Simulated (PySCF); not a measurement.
## C3H4F2S: excited-state calculation

The run: excited-state calculation of C3H4F2S, SMILES FC[C@@H]1S[C@H]1F. Method and program: TDDFT CAM-B3LYP/def2-SVPD, vertical, gas phase, core orbitals frozen in the response (PySCF 2.14.0).

The geometry comes from this level: GFN2-xTB, normal-mode sample at 300 K. It belongs to a series of runs on one base structure; here: normal-mode sample 2 at 300 K.

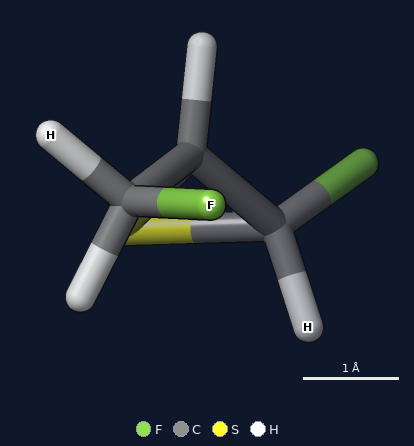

Fig. 1: The structure as given in the input (stick view, seen at a tilt). Bond lengths as drawn: C–C 1.43 to 1.47 Å, C–F 1.33 to 1.45 Å, C–H 1.12 to 1.14 Å and C–S 1.80 to 1.85 Å.

Results in brief

- outcome: converged
- total energy: −714.110450 hartree
- HOMO: −8.83 eV
- LUMO: 0.11 eV
- dipole moment: 1.15 D
- mean polarisability: 58.10 a.u.
- lowest singlet excitation: 4.81 eV
- hardware: 1 CPU thread, shared host
- wall time: 29 s
- peak memory: 0.74 GiB

Input
```
{"job": {"kind": "uv", "xc": "CAM-B3LYP", "basis": "def2-SVPD", "nstates": 5, "ntriplets": 2}, "charge": 0, "multiplicity": 1}
F      1.957109     0.970042     0.063530
C      1.181462    -0.257292     0.083720
C     -0.209563    -0.108800     0.536636
S     -1.261776    -1.379009    -0.304154
C     -1.283285     0.417909    -0.254389
F     -2.285120     1.016494     0.376294
H      1.296238    -0.776924    -0.927060
H      1.753817    -0.911962     0.789422
H     -0.309421    -0.008261     1.657694
H     -1.257530     0.784478    -1.319417
```

The first line tells a small driver script what to run in PySCF; the rest is the geometry in Å.

Run as:
```bash
OMP_NUM_THREADS=1 python <driver script> task.json out
```

The program's output
```
coarse grid: 9536 points
cycle   1  E = -713.9238091082  dE =  8.879e-01  |g| = 7.023e-01  |ddm| = 4.656e+00
cycle   2  E = -713.8541134205  dE =  6.970e-02  |g| = 9.808e-01  |ddm| = 2.545e+00
cycle   3  E = -714.0268550356  dE = -1.727e-01  |g| = 5.006e-02  |ddm| = 1.134e+00
cycle   4  E = -714.0272654946  dE = -4.105e-04  |g| = 2.965e-02  |ddm| = 1.259e-01
cycle   5  E = -714.0274450805  dE = -1.796e-04  |g| = 8.877e-03  |ddm| = 6.674e-02
cycle   6  E = -714.0274628168  dE = -1.774e-05  |g| = 2.499e-03  |ddm| = 2.058e-02
cycle   7  E = -714.0274645897  dE = -1.773e-06  |g| = 7.535e-04  |ddm| = 7.682e-03
final grid: 90072 points
cycle   8  E = -714.1104464306  dE = -1.934e-05  |g| = 4.069e-03  |ddm| = 5.883e-02
cycle   9  E = -714.1104443768  dE =  2.054e-06  |g| = 5.442e-03  |ddm| = 1.214e-02
cycle  10  E = -714.1104495115  dE = -5.135e-06  |g| = 1.927e-04  |ddm| = 5.634e-03
cycle  11  E = -714.1104495196  dE = -8.049e-09  |g| = 1.410e-04  |ddm| = 6.499e-04
cycle  12  E = -714.1104495231  dE = -3.547e-09  |g| = 3.747e-05  |ddm| = 2.013e-04
cycle  13  E = -714.1104495234  dE = -3.344e-10  |g| = 9.050e-06  |ddm| = 7.974e-05
```

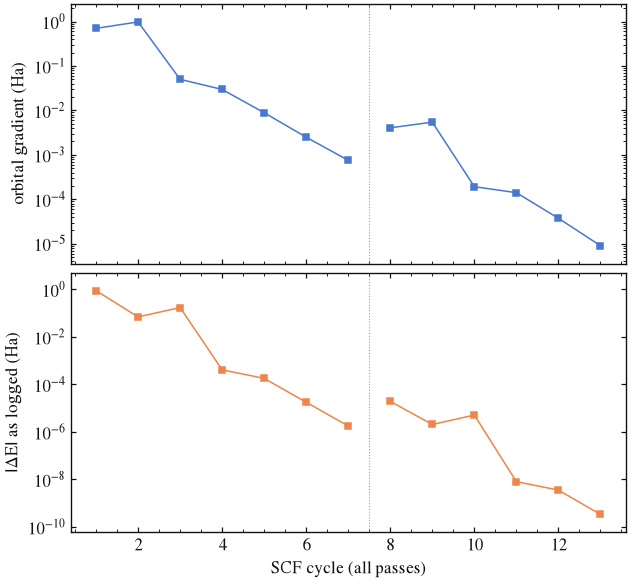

Fig. 2: Convergence of the self-consistent field: orbital gradient and size of the energy change against the SCF cycle. The dotted line marks the change from a coarse to the final integration grid. The first 7 cycles use a coarse grid, the final grid takes over at cycle 8, and the field converges after 13 cycles in all.

```
converged SCF energy = -714.1104495234

Static polarisability (au): isotropic 58.098, principal 49.769 57.568 66.956

Singlet excitations
state   eV       nm        f      main configurations
  1   4.8146    257.5   0.00083   H->L 0.92
  2   6.4283    192.9   0.00793   H->L+1 0.82
  3   6.9143    179.3   0.00776   H-1->L 0.71
  4   7.1019    174.6   0.05993   H->L+2 0.68, H-1->L 0.12
  5   7.3228    169.3   0.05042   H->L+3 0.72, H->L+2 0.14

Triplet excitations (Tamm-Dancoff, eV): 4.3432 5.6728
```

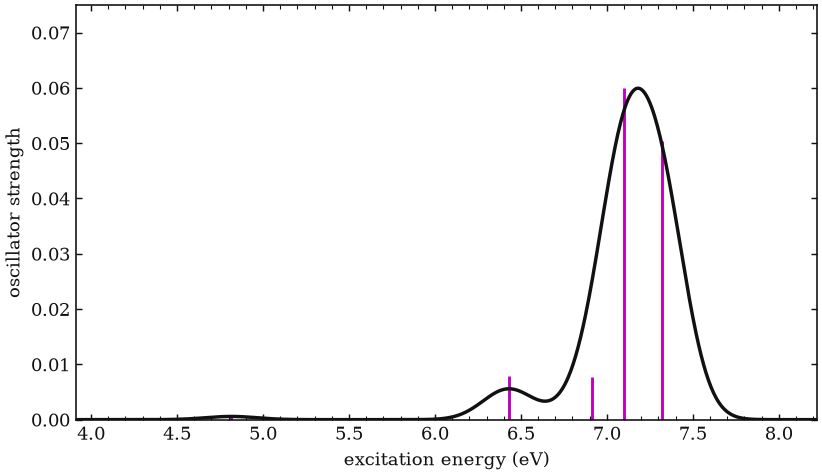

Fig. 3: Computed excitations as sticks (degenerate states added up, dark ones marked on the axis), with a Gaussian envelope of 0.35 eV full width at half maximum, scaled to the tallest. Of the 5 states the lowest lies at 4.81 eV (f = 0.001); the strongest line is at 7.10 eV, or 175 nm (f = 0.060).

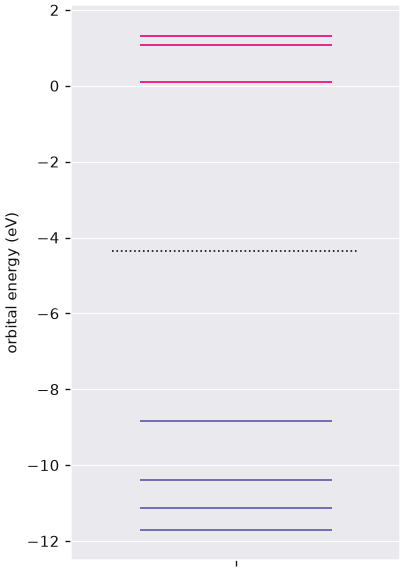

Fig. 4: Orbital energies near the frontier; the dotted line parts filled from empty levels, and levels within 0.02 eV of each other stand side by side. Highest filled −8.83 eV, lowest empty 0.11 eV, 8.94 eV apart.
